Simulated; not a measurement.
System: Bi$_{3}$O, space group R3, 4 atoms in the cell.

Space group R3:H (No. 146). a = 7.306 Å, b = 7.306 Å, c = 8.053 Å, α = 90.00°, β = 90.00°, γ = 120.00°
```csv
atom,site,symmetry,x,y,z
Bi,9b,1,0.6477,0.7881,0.3867
O,3a,3.,0.0000,0.0000,0.3397
```

Method: DFT PBE, scalar-relativistic, plane waves, PAW, no spin polarisation, 12×12×12 k mesh, 420 eV cutoff, Gaussian smearing of 0.1 eV.

Predict the main features of the band structure and density of states. The path is Γ–L–T–P0|P2–Γ–F.

A metal: 1 band crosses the Fermi level along this path. Bands cross the Fermi level on Γ–L, L–T, P2–Γ and Γ–F, and not on T–P0. At T the nearest levels lie 1.27 eV below and 2.36 eV above the Fermi level. The density of states at the Fermi level is about 2.1 per eV and cell (mean within 0.25 eV), or 0.52 per atom.

The structure is an invented one, so it need not be a known or stable phase. The electron count is odd and the run has no spin polarisation, so a magnetic state may lie lower. Spin-orbit coupling is left out, which matters for Bi.

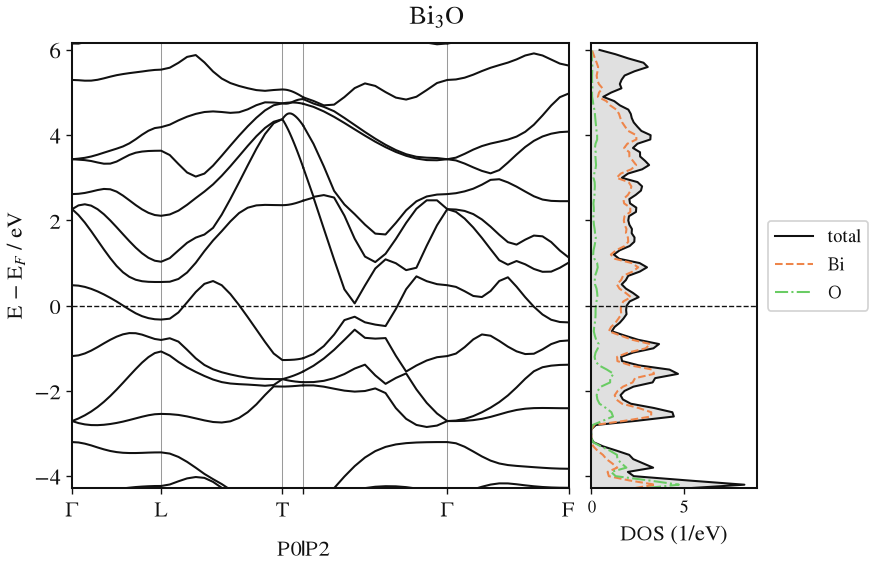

Band structure and density of states. Energies are counted from the Fermi level. The partial curves are projected on Löwdin-orthogonalised atomic shells.

Run time: the PBE single point behind this (4 atoms in its input) took 6.1 min of wall time on one thread of Intel Xeon Platinum 8259CL (Skylake/Cascade Lake), with a peak memory of 1.7 GiB. Launch command: `dft run input.yaml --threads 1 --pin off --max-ram 2560MiB --backend cpu --events-out ev --progress --plain --runs-dir out`. The host was shared, and the program was a development build.
